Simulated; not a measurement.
# 1T-PtSe₂, 1 layers: electron bands

1T-PtSe₂, 1 layers, with a = 3.750 Å in the plane. These bands were taken from a PBE calculation by the program (a plane-wave cutoff of 420 eV and 12 × 12 × 1 k-points). Zero is the top of the valence band.

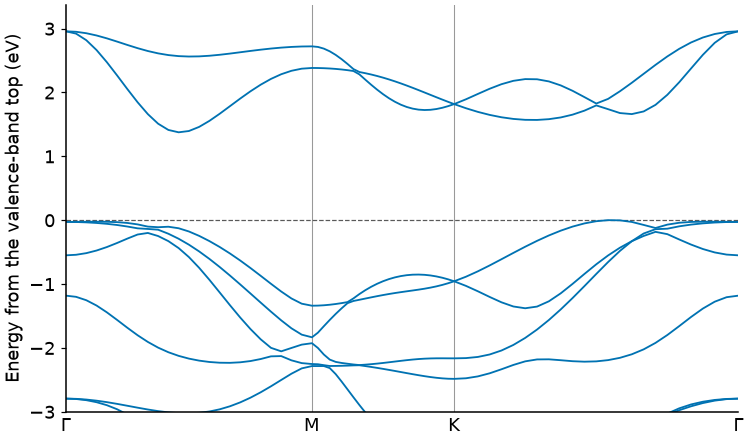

Along this path the valence-band top lies between Γ and K (about 46 % of the way from Γ) and the conduction-band bottom between Γ and M (about 46 % of the way from Γ). That makes an indirect gap of 1.38 eV. Vertical transitions start at 1.50 eV, between Γ and M (about 46 % of the way from Γ). PBE as a rule gives too small a gap, so the measured one is probably larger. Spin–orbit coupling is left out.

Cost of the run (SCF, bands and DOS, PBE, PtSe2, 3 atoms, k-mesh 12×12×1, cutoff 420 eV): 24 s of wall time on 2 threads of Arm Neoverse V2, shared host.
